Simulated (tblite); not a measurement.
**Sb3H3 (cyclo-(SbH)3) at GFN1-xTB**

What is the vertical singlet–triplet gap of Sb3H3 (cyclo-(SbH)3) at GFN1-xTB? The job is set up through a Python script.

The calculation is run with tblite 0.8.0.

11 further runs of the same task are left out: 11 set aside as unsound or not needed.

**1. The system as given**

Sb3H3: 6 atoms, total charge 0, spin state singlet. The shape comes from GFN2-xTB, which is rough for such elements, and wasn't checked as a minimum.

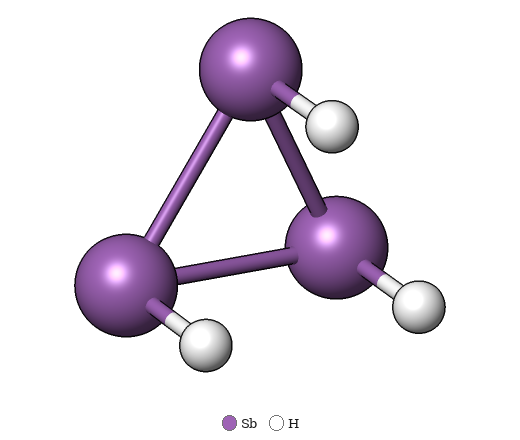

The structure, seen from a chosen angle (antimony purple, hydrogen white).

**2. Energy and forces at GFN1-xTB**

xtb_job.py reads:

```python
# GFN1-xTB energy and gradient
import json
import numpy as np
from tblite.interface import Calculator

symbols = ["Sb", "Sb", "Sb", "H", "H", "H"]
numbers = np.array([51, 51, 51, 1, 1, 1])
positions = np.array([  # bohr
    [-1.470868, -1.290645, -2.843981],
    [-2.359247, 2.354769, 0.892763],
    [-0.745705, -2.499031, 2.261568],
    [1.580321, -0.344554, -3.088417],
    [0.680547, 3.348406, 0.695476],
    [2.314952, -1.568945, 2.082573],
])

tb = Calculator("GFN1-xTB", numbers, positions, charge=0, uhf=0)
tb.set("accuracy", 0.1)
tb.add("spin-polarization", 1.0)
result = tb.singlepoint()

print(f"total energy: {result.get('energy'):.8f} Eh")
eps = np.atleast_2d(result.get("orbital-energies")) * 27.211386
occ = np.atleast_2d(result.get("orbital-occupations"))
filled = occ.sum(axis=0) if eps.shape[0] == 1 else occ[0]
homo = np.nonzero(filled > 0.5)[0].max()
print("  MO   occupation   energy/eV")
for i in range(max(0, homo - 4), min(eps.shape[1], homo + 5)):
    print(f"{i + 1:4d} {filled[i]:10.4f} {eps[0, i]:12.4f}")
mu = result.get("dipole") * 2.541746
print(f"Dipole moment: {np.linalg.norm(mu):.4f} D, components " + " ".join(f"{c:.4f}" for c in mu))
q = result.get("charges")
g = result.get("gradient")
print("atom     charge      dE/dx        dE/dy        dE/dz   (Eh/bohr)")
for i, s in enumerate(symbols):
    print(f"{s:<2}{i + 1:<3} {q[i]:9.4f} {g[i, 0]:12.7f} {g[i, 1]:12.7f} {g[i, 2]:12.7f}")
print(f"gradient norm {np.linalg.norm(g):.6f} Eh/bohr")
out = {k: np.asarray(result.get(k)).tolist() for k in ("energy", "gradient", "charges", "dipole", "orbital-energies", "orbital-occupations")}
out.update(symbols=symbols, positions=(positions * 0.529177210903).tolist())
json.dump(out, open("results.json", "w"))
```

Command:

```
$ python xtb_job.py
```

Standard output:

```text
------------------------------------------------------------
  cycle        total energy    energy error   density error
------------------------------------------------------------
      1     -9.160537523212  -9.1780143E+00   1.3123302E-01
      2     -9.189983070315  -2.9445547E-02   2.9696838E-02
      3     -9.189986641776  -3.5714605E-06   1.6558173E-02
      4     -9.189983902317   2.7394588E-06   7.1663090E-04
      5     -9.189986809912  -2.9075950E-06   4.8309745E-05
      6     -9.189986821733  -1.1821589E-08   1.1419573E-05
      7     -9.189986821720   1.3740120E-11   1.6213258E-06
------------------------------------------------------------

 total:                                   0.012 sec
total energy: -9.18998682 Eh
  MO   occupation   energy/eV
   5     1.0000     -11.4517
   6     1.0000     -11.4511
   7     1.0000     -10.0702
   8     1.0000      -9.5127
   9     1.0000      -9.5117
  10     0.0000      -6.5275
  11     0.0000      -5.5743
  12     0.0000      -4.7505
  13     0.0000      -4.7480
Dipole moment: 4.3607 D, components -4.1524 -1.3016 0.2820
atom     charge      dE/dx        dE/dy        dE/dz   (Eh/bohr)
Sb1      0.0969   -0.0011835   -0.0023967   -0.0072577
Sb2      0.0969   -0.0033521    0.0065153    0.0020417
Sb3      0.0969    0.0006157   -0.0053762    0.0054722
H 4     -0.0969    0.0012452    0.0011435    0.0025626
H 5     -0.0969    0.0020772   -0.0021109   -0.0007994
H 6     -0.0969    0.0005974    0.0022250   -0.0020194
gradient norm 0.014322 Eh/bohr
```

It took 0.4 s on 1 thread of Intel Xeon at 2.50GHz (Skylake/Cascade Lake), shared host.

**3. The triplet**

script.py reads:

```python
import json
import numpy as np
from tblite.interface import Calculator

symbols = ["Sb", "Sb", "Sb", "H", "H", "H"]
numbers = np.array([51, 51, 51, 1, 1, 1])
positions = np.array([  # bohr
    [-1.470868, -1.290645, -2.843981],
    [-2.359247, 2.354769, 0.892763],
    [-0.745705, -2.499031, 2.261568],
    [1.580321, -0.344554, -3.088417],
    [0.680547, 3.348406, 0.695476],
    [2.314952, -1.568945, 2.082573],
])

xtb = Calculator("GFN1-xTB", numbers, positions, charge=0, uhf=2)
xtb.set("accuracy", 0.1)
xtb.add("spin-polarization", 1.0)
result = xtb.singlepoint()

print(f"Total energy: {result.get('energy'):.8f} Eh")
eps = np.atleast_2d(result.get("orbital-energies")) * 27.211386
occ = np.atleast_2d(result.get("orbital-occupations"))
filled = occ.sum(axis=0) if eps.shape[0] == 1 else occ[0]
homo = np.nonzero(filled > 0.5)[0].max()
print("  MO   occupation   energy/eV")
for i in range(max(0, homo - 4), min(eps.shape[1], homo + 5)):
    print(f"{i + 1:4d} {filled[i]:10.4f} {eps[0, i]:12.4f}")
mu = result.get("dipole") * 2.541746
print(f"dipole: {np.linalg.norm(mu):.4f} D, components " + " ".join(f"{c:.4f}" for c in mu))
q = result.get("charges")
g = result.get("gradient")
print("atom     charge      dE/dx        dE/dy        dE/dz   (Eh/bohr)")
for i, s in enumerate(symbols):
    print(f"{s:<2}{i + 1:<3} {q[i]:9.4f} {g[i, 0]:12.7f} {g[i, 1]:12.7f} {g[i, 2]:12.7f}")
print(f"gradient norm {np.linalg.norm(g):.6f} Eh/bohr")
out = {k: np.asarray(result.get(k)).tolist() for k in ("energy", "gradient", "charges", "dipole", "orbital-energies", "orbital-occupations")}
out.update(symbols=symbols, positions=(positions * 0.529177210903).tolist())
json.dump(out, open("results.json", "w"))
```

Command:

```
$ python script.py
```

Standard output:

```text
------------------------------------------------------------
  cycle        total energy    energy error   density error
------------------------------------------------------------
      1     -9.058659729557  -9.0761365E+00   2.3995053E-01
      2     -9.088874895794  -3.0215166E-02   1.2043491E-01
      3     -9.087494045222   1.3808506E-03   5.2683493E-02
      4     -9.047960196749   3.9533848E-02   1.0346404E-01
      5     -9.087561481187  -3.9601284E-02   2.2164483E-02
      6     -9.088794722962  -1.2332418E-03   8.8076856E-03
      7     -9.088945483250  -1.5076029E-04   7.1648419E-03
      8     -9.089050092526  -1.0460928E-04   8.8385303E-04
      9     -9.089044160699   5.9318271E-06   2.2863705E-03
     10     -9.089053175212  -9.0145130E-06   3.4807961E-04
     11     -9.089053439060  -2.6384847E-07   2.0788631E-05
     12     -9.089053430846   8.2140819E-09   6.6054815E-05
     13     -9.089053439138  -8.2921616E-09   8.6324679E-06
     14     -9.089053439263  -1.2482992E-10   8.2391529E-07
------------------------------------------------------------

 total:                                   0.022 sec
Total energy: -9.08905344 Eh
  MO   occupation   energy/eV
   6     1.0000     -11.5470
   7     1.0000     -10.3142
   8     1.0000      -9.7545
   9     1.0000      -9.7545
  10     1.0000      -6.7602
  11     0.0000      -5.7604
  12     0.0000      -4.9622
  13     0.0000      -4.9585
  14     0.0000      -3.3147
dipole: 4.3159 D, components -4.1080 -1.2943 0.2753
atom     charge      dE/dx        dE/dy        dE/dz   (Eh/bohr)
Sb1      0.0952   -0.0018963    0.0069454    0.0270083
Sb2      0.0950    0.0061756   -0.0262544   -0.0071069
Sb3      0.0951   -0.0085084    0.0179690   -0.0196233
H 4     -0.0950    0.0013458    0.0012579    0.0028672
H 5     -0.0951    0.0022639   -0.0023823   -0.0008858
H 6     -0.0951    0.0006194    0.0024645   -0.0022596
gradient norm 0.048727 Eh/bohr
```

Run time: 0.37 s. Hardware: 1 thread of Intel Xeon at 2.50GHz (Skylake/Cascade Lake), shared host.

**4. Results**

Level: GFN1-xTB.

| quantity | value |
| --- | --- |
| singlet: total energy | -9.18999 Eh |
| singlet: dipole moment | 4.36 D |
| singlet: HOMO energy | -9.51 eV |
| singlet: LUMO energy | -6.53 eV |
| singlet: HOMO–LUMO gap | 2.98 eV |
| singlet: largest force on an atom | 0.398 eV/Å |
| triplet: total energy | -9.08905 Eh |
| triplet: dipole moment | 4.32 D |
| triplet: HOMO energy (as the program lists it) | -6.76 eV |
| triplet: LUMO energy (as the program lists it) | -5.76 eV |
| triplet: largest force on an atom | 1.437 eV/Å |
| vertical energy of the triplet above the singlet | 2.747 eV |

In words: At this shape the triplet lies 2.75 eV (265 kJ/mol) above the singlet. The largest force (singlet) is 0.40 eV/Å: the shape isn't a stationary point for this species at this level. Mulliken charges (triplet) run from -0.10 on H5 to +0.10 on Sb1.
